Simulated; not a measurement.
**Geometry relaxation, with input and output: GdPd (part 1 of 4)**

The run: geometry relaxation of GdPd (disordered cell, 18 atoms in the cell). Method and program: DFT PBEsol, scalar-relativistic, plane waves, PAW, spin-polarised.

It belongs to a series of runs on one base structure; here: atoms packed at random, overlaps relaxed. Figures and captions count atoms from 1; the log counts them from 0 in places.

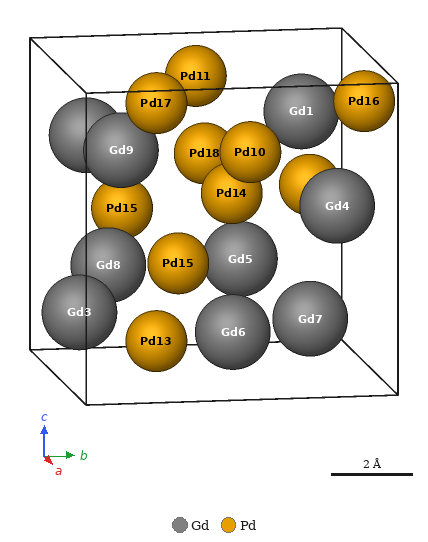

Fig. 1: The structure as given in the input (spheres-only view of the cell of the calculation, seen slightly off an axis; atoms are numbered from 1 in the order of the input). An atom can appear more than once, as a periodic image.

**Input file**
```yaml
crystal:
  lattice:
    - [7.8508577684, 0.0, 0.0]
    - [0.0, 7.8508577684, 0.0]
    - [0.0, 0.0, 7.8508577684]
  atoms:
    - { symbol: Gd, position: [0.4861542982, 0.7825929095, 0.8256402113], spin: 7.66 }
    - { symbol: Gd, position: [0.2005673857, 0.1454069176, 0.7189080639], spin: 7.66 }
    - { symbol: Gd, position: [0.6861774228, 0.0349475218, 0.240457794], spin: 7.66 }
    - { symbol: Gd, position: [0.9163919157, 0.8197720456, 0.5978286756], spin: 7.66 }
    - { symbol: Gd, position: [0.3339641656, 0.6130655341, 0.3313802533], spin: 7.66 }
    - { symbol: Gd, position: [0.8281056812, 0.5011211034, 0.1878531139], spin: 7.66 }
    - { symbol: Gd, position: [0.117906168, 0.8774318436, 0.092919069], spin: 7.66 }
    - { symbol: Gd, position: [0.3146344537, 0.194584628, 0.3210290585], spin: 7.66 }
    - { symbol: Gd, position: [0.603169147, 0.1829643287, 0.7413215442], spin: 7.66 }
    - { symbol: Pd, position: [0.8973600429, 0.5449214927, 0.7754945865] }
    - { symbol: Pd, position: [0.5012527615, 0.4414695212, 0.9529137396] }
    - { symbol: Pd, position: [0.2664045218, 0.8493954424, 0.549548575] }
    - { symbol: Pd, position: [0.1771435714, 0.3734844969, 0.0474414589] }
    - { symbol: Pd, position: [0.5931202604, 0.5401753561, 0.5900161266] }
    - { symbol: Pd, position: [0.9948475048, 0.296235657, 0.4440742579] }
    - { symbol: Pd, position: [0.8061511177, 0.9263834831, 0.9105565396] }
    - { symbol: Pd, position: [0.8857942034, 0.2459962765, 0.9400210833] }
    - { symbol: Pd, position: [0.1943714796, 0.5253222098, 0.6475821739] }
basis:
  ecutwfc: 420
kpoints:
  mp_grid: { grid: [1, 1, 1] }
hamiltonian:
  xc: pbesol
scf:
  occupations: { method: gaussian, width: 0.1 }
  lower_state_search: "off"
  convergence: { dr2_threshold: 0.0001 }
output:
  forces: true
  stress: false
  eigenvalues: true
  populations: true
magnetization:
  spin_polarized: true
relax:
  adjacent_minimum: "off"
  f_tol: 0.3
  max_steps: 10
```

Hardware: 8 threads of Arm Neoverse V2, 24 GiB of memory available, shared host.

Command:
```bash
dft run input.yaml --threads 8 --pin off --max-ram 14336MiB --backend cpu --events-out ev --progress --plain --runs-dir out
```

**The program's output**
```
Warning: scf.convergence.dr2_threshold = 1e-4 eV is looser than this run's default, which is 1e-7 eV or tighter. The error in the forces grows as the threshold's square root, so leave the key out unless less accurate forces are enough
Gd: projections on atomic orbitals take those of the free atom [Kr 4d10] 4f7 5s2 5p6 5d1 6s2, of charge +0.00 (hamiltonian.pseudopotentials.projection_atoms); the dataset's partial waves leave at most 2.5e-4 of an orbital's norm unspanned inside its sphere
Engine: dft, aarch64-unknown-linux-gnu
Pseudopotentials: kind: paw
Pseudopotential: Gd, paw, valence charge 18, recommended cutoff 420 eV (normal), Gd.paw
Pseudopotential: Pd, paw, valence charge 18, recommended cutoff 420 eV (normal), Pd.paw
Functional definition: PBEsol
  exchange = pbesol_x
  correlation = pbesol_c
Crystal: 18 atoms, lattice volume = 483.895 Å³
Basis set: ecut = 420 eV, 9459 PW (Γ), exchange–correlation on 108×108×108 points (8 copies of the dense FFT grid, shifted against one another)
Bands: 236, of which v1, the nominal top of the filled ones, is band 162 counted from 1 (161 counted from 0)
Symmetry: 1 space group operations
Space group: P1 (ITA 1), of the structure as read, at distance tolerance 7.9e-5 Å
Magnetic group: BNS 1.1 (UNI 1), of the structure as read, at distance tolerance 7.9e-5 Å
k-points: 1
Non-local potential: Gd, projectors of the file, l = 0: 3, l = 1: 2, l = 2: 2, l = 3: 3
Non-local potential: Pd, projectors of the file, l = 0: 2, l = 1: 2, l = 2: 2, l = 3: 1
PAW form: soft (Blöchl's): semilocal exchange-correlation on the pseudo side does not see the compensation charge
PAW frozen core: Gd, regenerated for the run's functional, and the local potential with it (the file was generated under x = pbe(κ = 0.804, μ = 0.2195149727645171), c = pbe(β = 0.06672455060314922))
PAW frozen core: Pd, regenerated for the run's functional, and the local potential with it (the file was generated under x = pbe(κ = 0.804, μ = 0.2195149727645171), c = pbe(β = 0.06672455060314922))
PAW one-centre angular grid: Gd, 590 points (default); XC on 64 Gauss nodes
PAW one-centre angular grid: Pd, 590 points (default); XC on 64 Gauss nodes
Initial density: superposition of atomic densities (chi_scale 0.1, normalization cell, long waves kept (reshape's long-wave potential 0.25 eV rms))
Starting moments: Σ|m| = 68.94 μB on 9 of 18 sites
Initial wavefunctions: pseudopotential atomic-orbital guess
Functional: x = pbesol(κ = 0.804, μ = 0.12345679012345678), c = pbesol(β = 0.046)
SCF iter   1: F=—  HF=-145738.610993 eV  |F-HF|=—  |Δ(HF+E_count)|=         —  Δρ=7.24e-1 (↑3.51e-1 ↓7.24e-1)  dr2=1.08e4  dr2_m=2.69e2  M=15.505 μB ∫|m|=15.745 μB  β_m=0.02  ethr=3.10e-3  ⟨swp⟩=6.0  Hψ=1618  notcnv=0
Mixer restart at iter 1: flushing history
preconditioner: auto → Kerker (q_TF=auto, 2.552 Å⁻¹)  [metal: Δε(μ)=0.074 eV  Ē_g=10.971 eV  σ=0.100 eV  W_gap=0.37  n_scr=146 (ndim 8)  ℏωp=25.3 eV  f_vac=0.000  D(μ)=22.90/eV (n_scr^D=202)]
spin=Collinear: Kerker preconditioning applied to the charge; magnetization (m = ρ↑ − ρ↓) channel mixes plain (no charge-response kernel on spin).
SCF iter   2: F=—  HF=-145566.753337 eV  |F-HF|=—  |Δ(HF+E_count)|=    1.72e2  Δρ=6.79e-1 (↑3.35e-1 ↓6.79e-1)  dr2=9.92e3  dr2_m=2.38e2  M=15.205 μB ∫|m|=15.592 μB  β_m=0.03  ethr=3.10e-3  ⟨swp⟩=3.0  Hψ=914  notcnv=0  defer=75
Mixer restart at iter 2: flushing history
SCF iter   3: F=—  HF=-145427.715323 eV  |F-HF|=—  |Δ(HF+E_count)|=    1.39e2  Δρ=5.21e-1 (↑3.06e-1 ↓5.21e-1)  dr2=7.82e3  dr2_m=1.42e2  M=31.009 μB ∫|m|=32.467 μB  β_m=0.03  ethr=3.10e-3  ⟨swp⟩=3.0  Hψ=917  notcnv=0  defer=73
Mixer restart at iter 3: flushing history
SCF iter   4: F=—  HF=-145343.258423 eV  |F-HF|=—  |Δ(HF+E_count)|=    8.45e1  Δρ=3.93e-1 (↑2.68e-1 ↓3.93e-1)  dr2=5.07e3  dr2_m=1.03e2  M=45.460 μB ∫|m|=47.167 μB  β_m=0.00  ethr=3.10e-3  ⟨swp⟩=3.5  Hψ=822  notcnv=0  defer=73
Mixer restart at iter 4: flushing history
SCF iter   5: F=—  HF=-145335.150903 eV  |F-HF|=—  |Δ(HF+E_count)|=    8.11e0  Δρ=3.35e-1 (↑2.62e-1 ↓3.35e-1)  dr2=4.42e3  dr2_m=7.65e1  M=48.881 μB ∫|m|=50.812 μB  β_m=0.01  ethr=3.10e-3  ⟨swp⟩=1.5  Hψ=591  notcnv=0  defer=73
Mixer restart at iter 5: flushing history
SCF iter   6: F=—  HF=-145321.340696 eV  |F-HF|=—  |Δ(HF+E_count)|=    1.38e1  Δρ=2.50e-1 (↑2.50e-1 ↓2.41e-1)  dr2=3.25e3  dr2_m=5.34e1  M=55.668 μB ∫|m|=57.833 μB  β_m=0.03  ethr=3.10e-3  ⟨swp⟩=4.0  Hψ=467  notcnv=0  defer=73
Mixer restart at iter 6: flushing history
SCF iter   7: F=—  HF=-145292.316791 eV  |F-HF|=—  |Δ(HF+E_count)|=    2.90e1  Δρ=2.27e-1 (↑2.21e-1 ↓2.27e-1)  dr2=1.92e3  dr2_m=9.72e1  M=63.240 μB ∫|m|=66.572 μB  β_m=0.07  ethr=3.10e-3  ⟨swp⟩=5.0  Hψ=637  notcnv=0  defer=68
Mixer restart at iter 7: flushing history
SCF iter   8: F=—  HF=-145276.394997 eV  |F-HF|=—  |Δ(HF+E_count)|=    1.59e1  Δρ=2.25e-1 (↑2.01e-1 ↓2.25e-1)  dr2=1.49e3  dr2_m=1.03e2  M=65.144 μB ∫|m|=68.474 μB  β_m=0.09  ethr=3.10e-3  ⟨swp⟩=5.0  Hψ=838  notcnv=0  defer=68
Mixer restart at iter 8: flushing history
SCF iter   9: F=—  HF=-145260.163688 eV  |F-HF|=—  |Δ(HF+E_count)|=    1.62e1  Δρ=2.14e-1 (↑1.79e-1 ↓2.14e-1)  dr2=1.13e3  dr2_m=9.67e1  M=65.710 μB ∫|m|=69.095 μB  β_m=1.00  ethr=3.10e-3  ⟨swp⟩=5.0  Hψ=669  notcnv=0  defer=63
SCF iter  10: F=—  HF=-145251.354980 eV  |F-HF|=—  |Δ(HF+E_count)|=    8.81e0  Δρ=6.40e-1 (↑1.37e-1 ↓6.40e-1)  dr2=3.95e3  dr2_m=3.85e2  M=21.642 μB ∫|m|=23.543 μB  β_m=0.30  ethr=3.10e-3  ⟨swp⟩=4.5  Hψ=1396  notcnv=0  defer=63
SCF iter  11: F=—  HF=-145214.391661 eV  |F-HF|=—  |Δ(HF+E_count)|=    3.70e1  Δρ=4.13e-1 (↑1.17e-1 ↓4.13e-1)  dr2=1.02e3  dr2_m=2.35e2  M=49.498 μB ∫|m|=51.945 μB  β_m=0.30  ethr=3.10e-3  ⟨swp⟩=5.0  Hψ=1138  notcnv=0  defer=74
SCF iter  12: F=—  HF=-145212.029862 eV  |F-HF|=—  |Δ(HF+E_count)|=    2.36e0  Δρ=2.91e-1 (↑9.13e-2 ↓2.91e-1)  dr2=5.82e2  dr2_m=1.14e2  M=54.940 μB ∫|m|=56.141 μB  β_m=0.30  ethr=3.10e-3  ⟨swp⟩=6.5  Hψ=963  notcnv=0  defer=75
SCF iter  13: F=—  HF=-145228.947979 eV  |F-HF|=—  |Δ(HF+E_count)|=    1.69e1  Δρ=2.47e-1 (↑2.47e-1 ↓1.41e-1)  dr2=6.91e2  dr2_m=5.96e1  M=54.825 μB ∫|m|=55.186 μB  β_m=0.30  ethr=3.10e-3  ⟨swp⟩=7.0  Hψ=975  notcnv=0  defer=67
SCF iter  14: F=—  HF=-145210.755181 eV  |F-HF|=—  |Δ(HF+E_count)|=    1.82e1  Δρ=1.38e-1 (↑9.69e-2 ↓1.38e-1)  dr2=4.72e1  dr2_m=5.71e1  M=62.094 μB ∫|m|=62.773 μB  β_m=0.30  ethr=3.10e-3  ⟨swp⟩=3.5  Hψ=921  notcnv=0  defer=72
SCF iter  15: F=—  HF=-145214.349955 eV  |F-HF|=—  |Δ(HF+E_count)|=    3.59e0  Δρ=1.17e-1 (↑6.99e-2 ↓1.17e-1)  dr2=5.78e1  dr2_m=3.23e1  M=61.717 μB ∫|m|=62.258 μB  β_m=0.30  ethr=3.10e-3  ⟨swp⟩=4.5  Hψ=1195  notcnv=0  defer=67
Mixer restart at iter 15: flushing history
spin-set hold released at iteration 15 (site moments' squared step at or under half its running peak, from the soft ceiling on): the magnetisation degrees of freedom join the quasi-Newton model from the next iteration; the mixer history was flushed
SCF iter  16: F=—  HF=-145229.736300 eV  |F-HF|=—  |Δ(HF+E_count)|=    1.54e1  Δρ=2.74e-1 (↑2.74e-1 ↓2.29e-1)  dr2=1.13e3  dr2_m=1.02e2  M=50.997 μB ∫|m|=51.514 μB  β_m=0.14  ethr=3.10e-3  ⟨swp⟩=6.0  Hψ=1505  notcnv=0  defer=60  recentre
SCF iter  17: F=—  HF=-145216.175012 eV  |F-HF|=—  |Δ(HF+E_count)|=    1.36e1  Δρ=2.25e-1 (↑5.49e-2 ↓2.25e-1)  dr2=3.69e2  dr2_m=5.94e1  M=58.462 μB ∫|m|=59.421 μB  β_m=0.11  ethr=3.10e-3  ⟨swp⟩=4.5  Hψ=1265  notcnv=0  defer=75
SCF iter  18: F=—  HF=-145217.970719 eV  |F-HF|=—  |Δ(HF+E_count)|=    1.80e0  Δρ=2.33e-1 (↑2.33e-1 ↓1.15e-1)  dr2=6.31e2  dr2_m=4.17e1  M=56.141 μB ∫|m|=56.374 μB  β_m=0.14  ethr=3.10e-3  ⟨swp⟩=5.5  Hψ=1159  notcnv=0  defer=64
SCF iter  19: F=—  HF=-145217.615494 eV  |F-HF|=—  |Δ(HF+E_count)|=   3.55e-1  Δρ=2.19e-1 (↑6.92e-2 ↓2.19e-1)  dr2=4.71e2  dr2_m=3.99e1  M=57.805 μB ∫|m|=58.786 μB  β_m=0.14  ethr=3.10e-3  ⟨swp⟩=3.5  Hψ=1029  notcnv=0  defer=64
SCF iter  20: F=—  HF=-145213.760188 eV  |F-HF|=—  |Δ(HF+E_count)|=    3.86e0  Δρ=1.06e-1 (↑6.27e-2 ↓1.06e-1)  dr2=1.36e1  dr2_m=3.09e1  M=65.483 μB ∫|m|=65.796 μB  β_m=0.06  ethr=3.10e-3  ⟨swp⟩=3.0  Hψ=807  notcnv=0  defer=71
SCF iter  21: F=—  HF=-145214.119148 eV  |F-HF|=—  |Δ(HF+E_count)|=   3.59e-1  Δρ=1.01e-1 (↑5.67e-2 ↓1.01e-1)  dr2=1.54e1  dr2_m=2.67e1  M=64.752 μB ∫|m|=65.096 μB  β_m=0.16  ethr=3.10e-3  ⟨swp⟩=1.5  Hψ=539  notcnv=0  defer=71
SCF iter  22: F=—  HF=-145214.969178 eV  |F-HF|=—  |Δ(HF+E_count)|=   8.50e-1  Δρ=9.65e-2 (↑4.01e-2 ↓9.65e-2)  dr2=2.10e1  dr2_m=2.00e1  M=65.625 μB ∫|m|=65.858 μB  β_m=0.20  ethr=3.10e-3  ⟨swp⟩=4.5  Hψ=960  notcnv=0  defer=67
SCF iter  23: F=—  HF=-145216.042005 eV  |F-HF|=—  |Δ(HF+E_count)|=    1.07e0  Δρ=1.12e-1 (↑1.12e-1 ↓9.63e-2)  dr2=1.92e2  dr2_m=1.50e1  M=61.725 μB ∫|m|=61.900 μB  β_m=0.30  ethr=3.10e-3  ⟨swp⟩=5.0  Hψ=820  notcnv=0  defer=64  recentre
SCF iter  24: F=—  HF=-145215.980396 eV  |F-HF|=—  |Δ(HF+E_count)|=   6.16e-2  Δρ=1.40e-1 (↑9.56e-2 ↓1.40e-1)  dr2=2.41e2  dr2_m=2.18e1  M=60.279 μB ∫|m|=60.558 μB  β_m=0.20  ethr=3.10e-3  ⟨swp⟩=4.5  Hψ=661  notcnv=0  defer=67
SCF iter  25: F=—  HF=-145214.176551 eV  |F-HF|=—  |Δ(HF+E_count)|=    1.80e0  Δρ=8.39e-2 (↑4.46e-2 ↓8.39e-2)  dr2=1.02e1  dr2_m=1.81e1  M=66.258 μB ∫|m|=66.524 μB  β_m=0.10  ethr=3.10e-3  ⟨swp⟩=4.0  Hψ=658  notcnv=0  defer=68
SCF iter  26: F=—  HF=-145214.125442 eV  |F-HF|=—  |Δ(HF+E_count)|=   5.11e-2  Δρ=7.92e-2 (↑4.40e-2 ↓7.92e-2)  dr2=1.62e1  dr2_m=1.56e1  M=64.920 μB ∫|m|=65.262 μB  β_m=0.44  ethr=3.10e-3  ⟨swp⟩=4.0  Hψ=979  notcnv=0  defer=68
SCF iter  27: F=—  HF=-145233.202081 eV  |F-HF|=—  |Δ(HF+E_count)|=    1.91e1  Δρ=2.96e-1 (↑2.83e-1 ↓2.96e-1)  dr2=1.25e3  dr2_m=1.59e2  M=46.188 μB ∫|m|=46.970 μB  β_m=0.17  ethr=3.10e-3  ⟨swp⟩=6.0  Hψ=1437  notcnv=0  defer=65  recentre
SCF iter  28: F=—  HF=-145215.897074 eV  |F-HF|=—  |Δ(HF+E_count)|=    1.73e1  Δρ=1.16e-1 (↑3.88e-2 ↓1.16e-1)  dr2=1.16e2  dr2_m=1.30e1  M=62.175 μB ∫|m|=62.682 μB  β_m=0.25  ethr=3.10e-3  ⟨swp⟩=4.5  Hψ=973  notcnv=0  defer=71
SCF iter  29: F=—  HF=-145214.085644 eV  |F-HF|=—  |Δ(HF+E_count)|=    1.81e0  Δρ=7.60e-2 (↑4.79e-2 ↓7.60e-2)  dr2=2.18e1  dr2_m=1.42e1  M=64.296 μB ∫|m|=64.664 μB  β_m=0.20  ethr=3.10e-3  ⟨swp⟩=4.0  Hψ=903  notcnv=0  defer=72
SCF iter  30: F=—  HF=-145214.084067 eV  |F-HF|=—  |Δ(HF+E_count)|=   1.58e-3  Δρ=6.47e-2 (↑4.00e-2 ↓6.47e-2)  dr2=5.24e0  dr2_m=1.18e1  M=66.333 μB ∫|m|=66.583 μB  β_m=0.05  ethr=3.10e-3  ⟨swp⟩=3.5  Hψ=844  notcnv=0  defer=70
SCF iter  31: F=—  HF=-145216.562873 eV  |F-HF|=—  |Δ(HF+E_count)|=    2.48e0  Δρ=1.32e-1 (↑3.13e-2 ↓1.32e-1)  dr2=1.48e2  dr2_m=1.39e1  M=60.065 μB ∫|m|=60.711 μB  β_m=0.13  ethr=1.62e-3  ⟨swp⟩=3.0  Hψ=1127  notcnv=0  defer=67  recentre
SCF iter  32: F=—  HF=-145214.288561 eV  |F-HF|=—  |Δ(HF+E_count)|=    2.27e0  Δρ=5.17e-2 (↑3.04e-2 ↓5.17e-2)  dr2=4.30e0  dr2_m=7.16e0  M=66.671 μB ∫|m|=66.907 μB  β_m=0.19  ethr=1.62e-3  ⟨swp⟩=2.5  Hψ=1090  notcnv=0  defer=70
SCF iter  33: F=—  HF=-145214.265728 eV  |F-HF|=—  |Δ(HF+E_count)|=   2.28e-2  Δρ=2.79e-2 (↑1.34e-2 ↓2.79e-2)  dr2=2.49e0  dr2_m=1.73e0  M=66.823 μB ∫|m|=67.057 μB  β_m=0.38  ethr=1.33e-3  ⟨swp⟩=5.5  Hψ=738  notcnv=0  defer=68
SCF iter  34: F=—  HF=-145214.388641 eV  |F-HF|=—  |Δ(HF+E_count)|=   1.23e-1  Δρ=4.06e-2 (↑6.12e-3 ↓4.06e-2)  dr2=1.11e1  dr2_m=1.94e0  M=65.852 μB ∫|m|=66.133 μB  β_m=0.51  ethr=7.70e-4  ⟨swp⟩=3.5  Hψ=849  notcnv=0  defer=67  recentre
SCF iter  35: F=—  HF=-145215.323315 eV  |F-HF|=—  |Δ(HF+E_count)|=   9.35e-1  Δρ=1.61e-1 (↑8.42e-3 ↓1.61e-1)  dr2=1.76e2  dr2_m=2.85e1  M=62.004 μB ∫|m|=62.555 μB  β_m=0.29  ethr=7.70e-4  ⟨swp⟩=3.5  Hψ=709  notcnv=0  defer=67
SCF iter  36: F=—  HF=-145214.423219 eV  |F-HF|=—  |Δ(HF+E_count)|=   9.00e-1  Δρ=1.67e-2 (↑3.79e-3 ↓1.67e-2)  dr2=1.72e0  dr2_m=3.33e-1  M=67.294 μB ∫|m|=67.540 μB  β_m=0.27  ethr=7.70e-4  ⟨swp⟩=3.0  Hψ=937  notcnv=0  defer=67
SCF iter  37: F=—  HF=-145214.257216 eV  |F-HF|=—  |Δ(HF+E_count)|=   1.66e-1  Δρ=1.34e-2 (↑2.27e-3 ↓1.34e-2)  dr2=1.04e0  dr2_m=2.19e-1  M=67.212 μB ∫|m|=67.462 μB  β_m=0.36  ethr=5.32e-4  ⟨swp⟩=2.5  Hψ=642  notcnv=0  defer=67
SCF iter  38: F=—  HF=-145214.224943 eV  |F-HF|=—  |Δ(HF+E_count)|=   3.23e-2  Δρ=1.28e-2 (↑1.93e-3 ↓1.28e-2)  dr2=9.52e-1  dr2_m=1.93e-1  M=67.463 μB ∫|m|=67.696 μB  β_m=0.33  ethr=3.22e-4  ⟨swp⟩=2.5  Hψ=502  notcnv=0  defer=67
SCF iter  39: F=—  HF=-145214.154186 eV  |F-HF|=—  |Δ(HF+E_count)|=   7.08e-2  Δρ=1.35e-2 (↑1.21e-3 ↓1.35e-2)  dr2=1.10e0  dr2_m=2.22e-1  M=66.910 μB ∫|m|=67.167 μB  β_m=0.38  ethr=2.94e-4  ⟨swp⟩=2.5  Hψ=676  notcnv=0  defer=67
SCF iter  40: F=—  HF=-145214.153610 eV  |F-HF|=—  |Δ(HF+E_count)|=   5.76e-4  Δρ=1.01e-2 (↑8.71e-4 ↓1.01e-2)  dr2=7.08e-1  dr2_m=1.14e-1  M=67.017 μB ∫|m|=67.276 μB  β_m=0.36  ethr=2.94e-4  ⟨swp⟩=1.5  Hψ=465  notcnv=0  defer=67
SCF iter  41: F=—  HF=-145214.145152 eV  |F-HF|=—  |Δ(HF+E_count)|=   8.46e-3  Δρ=7.90e-3 (↑1.03e-3 ↓7.90e-3)  dr2=3.88e-1  dr2_m=7.21e-2  M=67.335 μB ∫|m|=67.579 μB  β_m=0.35  ethr=2.18e-4  ⟨swp⟩=2.0  Hψ=510  notcnv=0  defer=67
SCF iter  42: F=—  HF=-145214.133130 eV  |F-HF|=—  |Δ(HF+E_count)|=   1.20e-2  Δρ=6.55e-3 (↑6.43e-4 ↓6.55e-3)  dr2=2.82e-1  dr2_m=4.90e-2  M=67.160 μB ∫|m|=67.411 μB  β_m=0.40  ethr=1.20e-4  ⟨swp⟩=1.5  Hψ=516  notcnv=0  defer=67
SCF iter  43: F=—  HF=-145214.126796 eV  |F-HF|=—  |Δ(HF+E_count)|=   6.33e-3  Δρ=5.53e-3 (↑4.23e-4 ↓5.53e-3)  dr2=2.12e-1  dr2_m=3.37e-2  M=67.120 μB ∫|m|=67.373 μB  β_m=0.21  ethr=8.71e-5  ⟨swp⟩=1.0  Hψ=405  notcnv=0  defer=67
```

Run time: the PBEsol relaxation behind this (18 atoms in its input) took 61 s of wall time on 8 threads of Arm Neoverse V2. The machine was shared, and the program was a development build.
